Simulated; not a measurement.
# Molecular dynamics of SnH$_{3}$Cl (part 1 of 3)

The run: molecular dynamics of SnH$_{3}$Cl. Method and program: RKS PBE0-D4/def2-mTZVP.

It belongs to a series of runs on one base structure; here: dynamics from the highest image of the converged band. Figures and captions count atoms from 1; the log counts them from 0 in places.

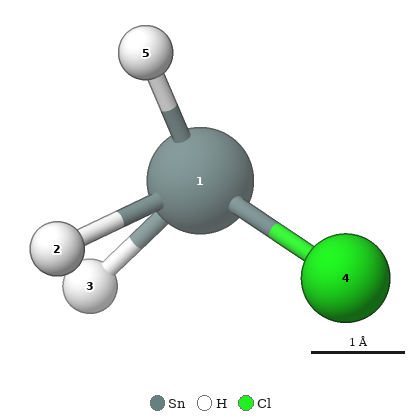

Fig. 1: The structure as given in the input (ball-and-stick view, seen at a tilt; atoms are numbered from 1 in the order of the input). Sticks mark near contacts. Bond lengths as drawn: Cl–Sn 2.36 Å and H–Sn 1.71 to 1.93 Å.

### Input file
```yaml
crystal:
  periodic: [false, false, false]
  atoms:
    - { symbol: Sn, position_ang: [0.339969, -0.080851, -0.5088] }
    - { symbol: H, position_ang: [0.617318, -0.072616, 1.404431] }
    - { symbol: H, position_ang: [1.75727, 0.129108, 0.447902] }
    - { symbol: Cl, position_ang: [-0.913551, 1.918134, -0.532809] }
    - { symbol: H, position_ang: [-0.697105, -1.346976, -0.029323] }
basis:
  gaussian: { orbitals: def2-mTZVP }
hamiltonian:
  xc: pbe0
  dispersion: d4
md:
  timestep: 0.5
  n_steps: 200
  ensemble: nve
  temperature: 300.0
  initial_velocities: maxwell_boltzmann
  seed: 2785
```

Hardware: 1 thread of Arm Neoverse V1, 24 GiB of memory available, shared host.

Run as:
```bash
dft run input.yaml --threads 1 --pin off --max-ram 2048MiB --backend cpu --events-out ev --progress --plain --runs-dir out
```

### What the program printed
```
Engine: dft, aarch64-unknown-linux-gnu
Functional definition: PBE0
  parameter a = 0.25
  parameter kappa = 0.804
  parameter beta = 0.06672455060314922
  exchange = (1 - a)*pbe_x(kappa = kappa, mu = beta*pi^2/3) + a*exact_x
  correlation = pbe_c(beta = beta)
796 factors; integrals over basis functions are off by at most 3.2e-4 eV
mean field evaluation 1: about -18396.4794 eV, gradient 1.5e1 eV
mean field evaluation 2: about -18395.9205 eV, gradient 2.0e1 eV
mean field evaluation 4: about -18397.2067 eV, gradient 1.1e0 eV
mean field evaluation 8: about -18397.2375 eV, gradient 1.9e-2 eV
mean field -18397.23746476 eV, -676.0860067345 hartree, gradient 8.9e-6 eV, S^2 0.000000; 0 other end points of the search recorded, 0 dependent functions left out
the calculation of the forces begins
reference -18397.23749649 eV, -676.0860079006 hartree; 21, 21 occupied and 46, 46 virtual orbitals, 796 factors
md step     0: t =     0.00 fs  T =   300.0 K  F+E_penalty+E_count = -18397.31012655 eV  E_kin = 0.116334 eV  conserved = -18397.19379255 eV  (25 SCF iters)
these checks for a lower state are left out or cut short: starts, cluster_reference, orbital_swaps, neighbouring_geometries, increment
796 factors; integrals over basis functions are off by at most 3.2e-4 eV
mean field evaluation 16: about -18397.2074 eV, gradient 1.2e0 eV
mean field -18397.23475352 eV, -676.0859070982 hartree, gradient 7.1e-6 eV, S^2 0.000000; 0 other end points of the search recorded, 0 dependent functions left out
the calculation of the forces begins
reference -18397.23478522 eV, -676.0859082634 hartree; 21, 21 occupied and 46, 46 virtual orbitals, 796 factors
md step     1: t =     0.50 fs  T =   293.1 K  F+E_penalty+E_count = -18397.30744469 eV  E_kin = 0.113648 eV  conserved = -18397.19379660 eV  (31 SCF iters)
[... from here on the SCF iterations and repeated set-up lines of each step are left out, up to the last step ...]
md step     2: t =     1.00 fs  T =   274.7 K  F+E_penalty+E_count = -18397.30027974 eV  E_kin = 0.106523 eV  conserved = -18397.19375626 eV  (31 SCF iters)
md step     3: t =     1.50 fs  T =   246.8 K  F+E_penalty+E_count = -18397.28937976 eV  E_kin = 0.095709 eV  conserved = -18397.19367037 eV  (31 SCF iters)
md step     4: t =     2.00 fs  T =   213.1 K  F+E_penalty+E_count = -18397.27619252 eV  E_kin = 0.082645 eV  conserved = -18397.19354801 eV  (31 SCF iters)
md step     5: t =     2.50 fs  T =   178.7 K  F+E_penalty+E_count = -18397.26271226 eV  E_kin = 0.069303 eV  conserved = -18397.19340931 eV  (30 SCF iters)
md step     6: t =     3.00 fs  T =   149.3 K  F+E_penalty+E_count = -18397.25116071 eV  E_kin = 0.057879 eV  conserved = -18397.19328213 eV  (31 SCF iters)
md step     7: t =     3.50 fs  T =   129.9 K  F+E_penalty+E_count = -18397.24355278 eV  E_kin = 0.050357 eV  conserved = -18397.19319550 eV  (31 SCF iters)
md step     8: t =     4.00 fs  T =   124.0 K  F+E_penalty+E_count = -18397.24125299 eV  E_kin = 0.048083 eV  conserved = -18397.19317020 eV  (24 SCF iters)
md step     9: t =     4.50 fs  T =   132.7 K  F+E_penalty+E_count = -18397.24465985 eV  E_kin = 0.051448 eV  conserved = -18397.19321149 eV  (24 SCF iters)
md step    10: t =     5.00 fs  T =   154.3 K  F+E_penalty+E_count = -18397.25312569 eV  E_kin = 0.059819 eV  conserved = -18397.19330716 eV  (30 SCF iters)
md step    11: t =     5.50 fs  T =   184.9 K  F+E_penalty+E_count = -18397.26514144 eV  E_kin = 0.071710 eV  conserved = -18397.19343184 eV  (30 SCF iters)
md step    12: t =     6.00 fs  T =   219.6 K  F+E_penalty+E_count = -18397.27872268 eV  E_kin = 0.085167 eV  conserved = -18397.19355523 eV  (31 SCF iters)
md step    13: t =     6.50 fs  T =   253.3 K  F+E_penalty+E_count = -18397.29187291 eV  E_kin = 0.098221 eV  conserved = -18397.19365150 eV  (31 SCF iters)
md step    14: t =     7.00 fs  T =   281.8 K  F+E_penalty+E_count = -18397.30299169 eV  E_kin = 0.109288 eV  conserved = -18397.19370381 eV  (31 SCF iters)
md step    15: t =     7.50 fs  T =   302.9 K  F+E_penalty+E_count = -18397.31114536 eV  E_kin = 0.117439 eV  conserved = -18397.19370605 eV  (31 SCF iters)
md step    16: t =     8.00 fs  T =   315.9 K  F+E_penalty+E_count = -18397.31617527 eV  E_kin = 0.122515 eV  conserved = -18397.19366076 eV  (25 SCF iters)
md step    17: t =     8.50 fs  T =   322.6 K  F+E_penalty+E_count = -18397.31867252 eV  E_kin = 0.125097 eV  conserved = -18397.19357552 eV  (30 SCF iters)
md step    18: t =     9.00 fs  T =   326.0 K  F+E_penalty+E_count = -18397.31987282 eV  E_kin = 0.126414 eV  conserved = -18397.19345897 eV  (30 SCF iters)
md step    19: t =     9.50 fs  T =   330.6 K  F+E_penalty+E_count = -18397.32152816 eV  E_kin = 0.128210 eV  conserved = -18397.19331805 eV  (30 SCF iters)
md step    20: t =    10.00 fs  T =   342.1 K  F+E_penalty+E_count = -18397.32579898 eV  E_kin = 0.132642 eV  conserved = -18397.19315659 eV  (30 SCF iters)
md step    21: t =    10.50 fs  T =   366.8 K  F+E_penalty+E_count = -18397.33519411 eV  E_kin = 0.142219 eV  conserved = -18397.19297463 eV  (31 SCF iters)
md step    22: t =    11.00 fs  T =   412.1 K  F+E_penalty+E_count = -18397.35257114 eV  E_kin = 0.159803 eV  conserved = -18397.19276820 eV  (30 SCF iters)
md step    23: t =    11.50 fs  T =   486.5 K  F+E_penalty+E_count = -18397.38119774 eV  E_kin = 0.188667 eV  conserved = -18397.19253119 eV  (30 SCF iters)
md step    24: t =    12.00 fs  T =   599.8 K  F+E_penalty+E_count = -18397.42485222 eV  E_kin = 0.232592 eV  conserved = -18397.19225986 eV  (29 SCF iters, 3 dispersion substeps)
md step    25: t =    12.50 fs  T =   763.2 K  F+E_penalty+E_count = -18397.48790179 eV  E_kin = 0.295938 eV  conserved = -18397.19196368 eV  (29 SCF iters, 3 dispersion substeps)
md step    26: t =    13.00 fs  T =   989.0 K  F+E_penalty+E_count = -18397.57519296 eV  E_kin = 0.383500 eV  conserved = -18397.19169294 eV  (28 SCF iters, 3 dispersion substeps)
md step    27: t =    13.50 fs  T =  1288.7 K  F+E_penalty+E_count = -18397.69134613 eV  E_kin = 0.499746 eV  conserved = -18397.19160008 eV  (28 SCF iters, 3 dispersion substeps)
md step    28: t =    14.00 fs  T =  1667.1 K  F+E_penalty+E_count = -18397.83851552 eV  E_kin = 0.646454 eV  conserved = -18397.19206133 eV  (28 SCF iters, 3 dispersion substeps)
md step    29: t =    14.50 fs  T =  2107.9 K  F+E_penalty+E_count = -18398.01121532 eV  E_kin = 0.817406 eV  conserved = -18397.19380947 eV  (28 SCF iters, 3 dispersion substeps)
md step    30: t =    15.00 fs  T =  2550.4 K  F+E_penalty+E_count = -18398.18699311 eV  E_kin = 0.988993 eV  conserved = -18397.19800010 eV  (27 SCF iters, 3 dispersion substeps)
md step    31: t =    15.50 fs  T =  2852.4 K  F+E_penalty+E_count = -18398.31125328 eV  E_kin = 1.106097 eV  conserved = -18397.20515624 eV  (27 SCF iters, 3 dispersion substeps)
md step    32: t =    16.00 fs  T =  2805.9 K  F+E_penalty+E_count = -18398.29891318 eV  E_kin = 1.088072 eV  conserved = -18397.21084146 eV  (27 SCF iters, 3 dispersion substeps)
md step    33: t =    16.50 fs  T =  2352.9 K  F+E_penalty+E_count = -18398.11376442 eV  E_kin = 0.912400 eV  conserved = -18397.20136470 eV  (27 SCF iters, 3 dispersion substeps)
md step    34: t =    17.00 fs  T =  1972.1 K  F+E_penalty+E_count = -18397.94373692 eV  E_kin = 0.764734 eV  conserved = -18397.17900291 eV  (25 SCF iters, 3 dispersion substeps)
md step    35: t =    17.50 fs  T =  2352.4 K  F+E_penalty+E_count = -18398.09799594 eV  E_kin = 0.912209 eV  conserved = -18397.18578737 eV  (28 SCF iters, 3 dispersion substeps)
md step    36: t =    18.00 fs  T =  3295.1 K  F+E_penalty+E_count = -18398.48625710 eV  E_kin = 1.277787 eV  conserved = -18397.20847001 eV  (28 SCF iters, 3 dispersion substeps)
md step    37: t =    18.50 fs  T =  4024.4 K  F+E_penalty+E_count = -18398.77283397 eV  E_kin = 1.560564 eV  conserved = -18397.21227046 eV  (28 SCF iters, 3 dispersion substeps)
md step    38: t =    19.00 fs  T =  4237.5 K  F+E_penalty+E_count = -18398.84866983 eV  E_kin = 1.643233 eV  conserved = -18397.20543688 eV  (27 SCF iters, 3 dispersion substeps)
md step    39: t =    19.50 fs  T =  4091.8 K  F+E_penalty+E_count = -18398.78577590 eV  E_kin = 1.586720 eV  conserved = -18397.19905571 eV  (28 SCF iters, 3 dispersion substeps)
md step    40: t =    20.00 fs  T =  3796.1 K  F+E_penalty+E_count = -18398.66701765 eV  E_kin = 1.472043 eV  conserved = -18397.19497502 eV  (28 SCF iters, 3 dispersion substeps)
md step    41: t =    20.50 fs  T =  3483.7 K  F+E_penalty+E_count = -18398.54355859 eV  E_kin = 1.350928 eV  conserved = -18397.19263093 eV  (29 SCF iters, 3 dispersion substeps)
md step    42: t =    21.00 fs  T =  3249.9 K  F+E_penalty+E_count = -18398.45160042 eV  E_kin = 1.260241 eV  conserved = -18397.19135928 eV  (29 SCF iters, 3 dispersion substeps)
md step    43: t =    21.50 fs  T =  3154.3 K  F+E_penalty+E_count = -18398.41384804 eV  E_kin = 1.223185 eV  conserved = -18397.19066350 eV  (29 SCF iters, 3 dispersion substeps)
md step    44: t =    22.00 fs  T =  3227.2 K  F+E_penalty+E_count = -18398.44178139 eV  E_kin = 1.251436 eV  conserved = -18397.19034535 eV  (28 SCF iters, 3 dispersion substeps)
md step    45: t =    22.50 fs  T =  3480.8 K  F+E_penalty+E_count = -18398.54031614 eV  E_kin = 1.349768 eV  conserved = -18397.19054776 eV  (29 SCF iters, 3 dispersion substeps)
md step    46: t =    23.00 fs  T =  3904.5 K  F+E_penalty+E_count = -18398.70588961 eV  E_kin = 1.514097 eV  conserved = -18397.19179255 eV  (28 SCF iters, 3 dispersion substeps)
md step    47: t =    23.50 fs  T =  4443.1 K  F+E_penalty+E_count = -18398.91819308 eV  E_kin = 1.722932 eV  conserved = -18397.19526128 eV  (28 SCF iters, 3 dispersion substeps)
md step    48: t =    24.00 fs  T =  4934.5 K  F+E_penalty+E_count = -18399.11483875 eV  E_kin = 1.913516 eV  conserved = -18397.20132300 eV  (28 SCF iters, 3 dispersion substeps)
md step    49: t =    24.50 fs  T =  5183.6 K  F+E_penalty+E_count = -18399.22250528 eV  E_kin = 2.010114 eV  conserved = -18397.21239147 eV  (28 SCF iters, 3 dispersion substeps)
md step    50: t =    25.00 fs  T =  4862.8 K  F+E_penalty+E_count = -18399.10415937 eV  E_kin = 1.885691 eV  conserved = -18397.21846826 eV  (27 SCF iters, 3 dispersion substeps)
md step    51: t =    25.50 fs  T =  3976.9 K  F+E_penalty+E_count = -18398.73911920 eV  E_kin = 1.542151 eV  conserved = -18397.19696816 eV  (28 SCF iters, 3 dispersion substeps)
md step    52: t =    26.00 fs  T =  3419.6 K  F+E_penalty+E_count = -18398.49519116 eV  E_kin = 1.326055 eV  conserved = -18397.16913582 eV  (25 SCF iters, 3 dispersion substeps)
md step    53: t =    26.50 fs  T =  3967.0 K  F+E_penalty+E_count = -18398.73419827 eV  E_kin = 1.538334 eV  conserved = -18397.19586439 eV  (28 SCF iters, 3 dispersion substeps)
md step    54: t =    27.00 fs  T =  4876.4 K  F+E_penalty+E_count = -18399.10959994 eV  E_kin = 1.890965 eV  conserved = -18397.21863521 eV  (28 SCF iters, 3 dispersion substeps)
md step    55: t =    27.50 fs  T =  5224.5 K  F+E_penalty+E_count = -18399.23912547 eV  E_kin = 2.025971 eV  conserved = -18397.21315488 eV  (28 SCF iters, 3 dispersion substeps)
md step    56: t =    28.00 fs  T =  4981.1 K  F+E_penalty+E_count = -18399.13363618 eV  E_kin = 1.931574 eV  conserved = -18397.20206206 eV  (28 SCF iters, 3 dispersion substeps)
md step    57: t =    28.50 fs  T =  4478.4 K  F+E_penalty+E_count = -18398.93227326 eV  E_kin = 1.736615 eV  conserved = -18397.19565863 eV  (27 SCF iters, 3 dispersion substeps)
md step    58: t =    29.00 fs  T =  3930.3 K  F+E_penalty+E_count = -18398.71592137 eV  E_kin = 1.524101 eV  conserved = -18397.19182049 eV  (29 SCF iters, 3 dispersion substeps)
md step    59: t =    29.50 fs  T =  3513.5 K  F+E_penalty+E_count = -18398.55263484 eV  E_kin = 1.362461 eV  conserved = -18397.19017350 eV  (29 SCF iters, 3 dispersion substeps)
md step    60: t =    30.00 fs  T =  3301.5 K  F+E_penalty+E_count = -18398.46981057 eV  E_kin = 1.280241 eV  conserved = -18397.18956933 eV  (29 SCF iters, 3 dispersion substeps)
md step    61: t =    30.50 fs  T =  3321.3 K  F+E_penalty+E_count = -18398.47755119 eV  E_kin = 1.287935 eV  conserved = -18397.18961654 eV  (28 SCF iters, 3 dispersion substeps)
md step    62: t =    31.00 fs  T =  3570.5 K  F+E_penalty+E_count = -18398.57498277 eV  E_kin = 1.384553 eV  conserved = -18397.19043001 eV  (28 SCF iters, 3 dispersion substeps)
md step    63: t =    31.50 fs  T =  4012.1 K  F+E_penalty+E_count = -18398.74849726 eV  E_kin = 1.555812 eV  conserved = -18397.19268476 eV  (29 SCF iters, 3 dispersion substeps)
md step    64: t =    32.00 fs  T =  4541.3 K  F+E_penalty+E_count = -18398.95919279 eV  E_kin = 1.761042 eV  conserved = -18397.19815073 eV  (29 SCF iters, 3 dispersion substeps)
md step    65: t =    32.50 fs  T =  4955.3 K  F+E_penalty+E_count = -18399.12826683 eV  E_kin = 1.921555 eV  conserved = -18397.20671176 eV  (29 SCF iters, 3 dispersion substeps)
md step    66: t =    33.00 fs  T =  4971.9 K  F+E_penalty+E_count = -18399.14608885 eV  E_kin = 1.927988 eV  conserved = -18397.21810091 eV  (28 SCF iters, 3 dispersion substeps)
md step    67: t =    33.50 fs  T =  4302.0 K  F+E_penalty+E_count = -18398.88246478 eV  E_kin = 1.668239 eV  conserved = -18397.21422573 eV  (28 SCF iters, 3 dispersion substeps)
md step    68: t =    34.00 fs  T =  3359.5 K  F+E_penalty+E_count = -18398.48141379 eV  E_kin = 1.302761 eV  conserved = -18397.17865263 eV  (29 SCF iters, 3 dispersion substeps)
md step    69: t =    34.50 fs  T =  3298.3 K  F+E_penalty+E_count = -18398.45472504 eV  E_kin = 1.279027 eV  conserved = -18397.17569830 eV  (30 SCF iters, 3 dispersion substeps)
md step    70: t =    35.00 fs  T =  4195.4 K  F+E_penalty+E_count = -18398.83921469 eV  E_kin = 1.626906 eV  conserved = -18397.21230894 eV  (24 SCF iters, 3 dispersion substeps)
md step    71: t =    35.50 fs  T =  4902.3 K  F+E_penalty+E_count = -18399.11996641 eV  E_kin = 1.901009 eV  conserved = -18397.21895724 eV  (28 SCF iters, 3 dispersion substeps)
md step    72: t =    36.00 fs  T =  4913.3 K  F+E_penalty+E_count = -18399.11322346 eV  E_kin = 1.905281 eV  conserved = -18397.20794246 eV  (28 SCF iters, 3 dispersion substeps)
md step    73: t =    36.50 fs  T =  4482.4 K  F+E_penalty+E_count = -18398.93701269 eV  E_kin = 1.738204 eV  conserved = -18397.19880872 eV  (29 SCF iters, 3 dispersion substeps)
md step    74: t =    37.00 fs  T =  3913.6 K  F+E_penalty+E_count = -18398.71082132 eV  E_kin = 1.517608 eV  conserved = -18397.19321289 eV  (29 SCF iters, 3 dispersion substeps)
md step    75: t =    37.50 fs  T =  3416.0 K  F+E_penalty+E_count = -18398.51538206 eV  E_kin = 1.324654 eV  conserved = -18397.19072784 eV  (30 SCF iters, 3 dispersion substeps)
md step    76: t =    38.00 fs  T =  3104.2 K  F+E_penalty+E_count = -18398.39348433 eV  E_kin = 1.203738 eV  conserved = -18397.18974611 eV  (30 SCF iters, 3 dispersion substeps)
md step    77: t =    38.50 fs  T =  3022.1 K  F+E_penalty+E_count = -18398.36147028 eV  E_kin = 1.171912 eV  conserved = -18397.18955865 eV  (30 SCF iters, 3 dispersion substeps)
md step    78: t =    39.00 fs  T =  3178.1 K  F+E_penalty+E_count = -18398.42246352 eV  E_kin = 1.232417 eV  conserved = -18397.19004684 eV  (30 SCF iters, 3 dispersion substeps)
md step    79: t =    39.50 fs  T =  3549.7 K  F+E_penalty+E_count = -18398.56815704 eV  E_kin = 1.376520 eV  conserved = -18397.19163707 eV  (30 SCF iters, 3 dispersion substeps)
md step    80: t =    40.00 fs  T =  4065.8 K  F+E_penalty+E_count = -18398.77214904 eV  E_kin = 1.576650 eV  conserved = -18397.19549928 eV  (29 SCF iters, 3 dispersion substeps)
md step    81: t =    40.50 fs  T =  4557.6 K  F+E_penalty+E_count = -18398.97017611 eV  E_kin = 1.767335 eV  conserved = -18397.20284157 eV  (29 SCF iters, 3 dispersion substeps)
md step    82: t =    41.00 fs  T =  4773.8 K  F+E_penalty+E_count = -18399.06567950 eV  E_kin = 1.851195 eV  conserved = -18397.21448444 eV  (29 SCF iters, 3 dispersion substeps)
md step    83: t =    41.50 fs  T =  4365.3 K  F+E_penalty+E_count = -18398.91228053 eV  E_kin = 1.692769 eV  conserved = -18397.21951112 eV  (27 SCF iters, 3 dispersion substeps)
md step    84: t =    42.00 fs  T =  3409.2 K  F+E_penalty+E_count = -18398.51507826 eV  E_kin = 1.322003 eV  conserved = -18397.19307503 eV  (29 SCF iters, 3 dispersion substeps)
md step    85: t =    42.50 fs  T =  2934.4 K  F+E_penalty+E_count = -18398.30565718 eV  E_kin = 1.137911 eV  conserved = -18397.16774615 eV  (30 SCF iters, 3 dispersion substeps)
md step    86: t =    43.00 fs  T =  3626.5 K  F+E_penalty+E_count = -18398.60715265 eV  E_kin = 1.406291 eV  conserved = -18397.20086181 eV  (30 SCF iters, 3 dispersion substeps)
md step    87: t =    43.50 fs  T =  4554.2 K  F+E_penalty+E_count = -18398.98643033 eV  E_kin = 1.766012 eV  conserved = -18397.22041864 eV  (25 SCF iters, 3 dispersion substeps)
md step    88: t =    44.00 fs  T =  4843.4 K  F+E_penalty+E_count = -18399.09055504 eV  E_kin = 1.878183 eV  conserved = -18397.21237199 eV  (29 SCF iters, 3 dispersion substeps)
md step    89: t =    44.50 fs  T =  4558.0 K  F+E_penalty+E_count = -18398.96877680 eV  E_kin = 1.767498 eV  conserved = -18397.20127871 eV  (29 SCF iters, 3 dispersion substeps)
md step    90: t =    45.00 fs  T =  4046.4 K  F+E_penalty+E_count = -18398.76374282 eV  E_kin = 1.569107 eV  conserved = -18397.19463590 eV  (28 SCF iters, 3 dispersion substeps)
md step    91: t =    45.50 fs  T =  3547.3 K  F+E_penalty+E_count = -18398.56692655 eV  E_kin = 1.375576 eV  conserved = -18397.19135049 eV  (30 SCF iters, 3 dispersion substeps)
md step    92: t =    46.00 fs  T =  3206.9 K  F+E_penalty+E_count = -18398.43355725 eV  E_kin = 1.243555 eV  conserved = -18397.19000242 eV  (30 SCF iters, 3 dispersion substeps)
md step    93: t =    46.50 fs  T =  3085.1 K  F+E_penalty+E_count = -18398.38594405 eV  E_kin = 1.196323 eV  conserved = -18397.18962148 eV  (30 SCF iters, 3 dispersion substeps)
md step    94: t =    47.00 fs  T =  3199.4 K  F+E_penalty+E_count = -18398.43055788 eV  E_kin = 1.240657 eV  conserved = -18397.18990133 eV  (30 SCF iters, 3 dispersion substeps)
md step    95: t =    47.50 fs  T =  3537.0 K  F+E_penalty+E_count = -18398.56265955 eV  E_kin = 1.371583 eV  conserved = -18397.19107689 eV  (30 SCF iters, 3 dispersion substeps)
md step    96: t =    48.00 fs  T =  4045.5 K  F+E_penalty+E_count = -18398.76278494 eV  E_kin = 1.568772 eV  conserved = -18397.19401333 eV  (30 SCF iters, 3 dispersion substeps)
md step    97: t =    48.50 fs  T =  4595.0 K  F+E_penalty+E_count = -18398.98203222 eV  E_kin = 1.781835 eV  conserved = -18397.20019728 eV  (30 SCF iters, 3 dispersion substeps)
md step    98: t =    49.00 fs  T =  4956.1 K  F+E_penalty+E_count = -18399.13268949 eV  E_kin = 1.921887 eV  conserved = -18397.21080288 eV  (29 SCF iters, 3 dispersion substeps)
md step    99: t =    49.50 fs  T =  4784.1 K  F+E_penalty+E_count = -18399.07559256 eV  E_kin = 1.855171 eV  conserved = -18397.22042129 eV  (29 SCF iters, 3 dispersion substeps)
md step   100: t =    50.00 fs  T =  3932.4 K  F+E_penalty+E_count = -18398.73072736 eV  E_kin = 1.524910 eV  conserved = -18397.20581758 eV  (29 SCF iters, 3 dispersion substeps)
md step   101: t =    50.50 fs  T =  3147.2 K  F+E_penalty+E_count = -18398.38994266 eV  E_kin = 1.220418 eV  conserved = -18397.16952465 eV  (30 SCF iters, 3 dispersion substeps)
md step   102: t =    51.00 fs  T =  3483.1 K  F+E_penalty+E_count = -18398.53837817 eV  E_kin = 1.350694 eV  conserved = -18397.18768422 eV  (30 SCF iters, 3 dispersion substeps)
md step   103: t =    51.50 fs  T =  4457.8 K  F+E_penalty+E_count = -18398.94713055 eV  E_kin = 1.728628 eV  conserved = -18397.21850244 eV  (29 SCF iters, 3 dispersion substeps)
```

Time and hardware: the PBE0-D4/def2-mTZVP dynamics run behind this (5 atoms in its input) took 8 min on one thread of Arm Neoverse V1. The machine was shared, and the program was a development build.
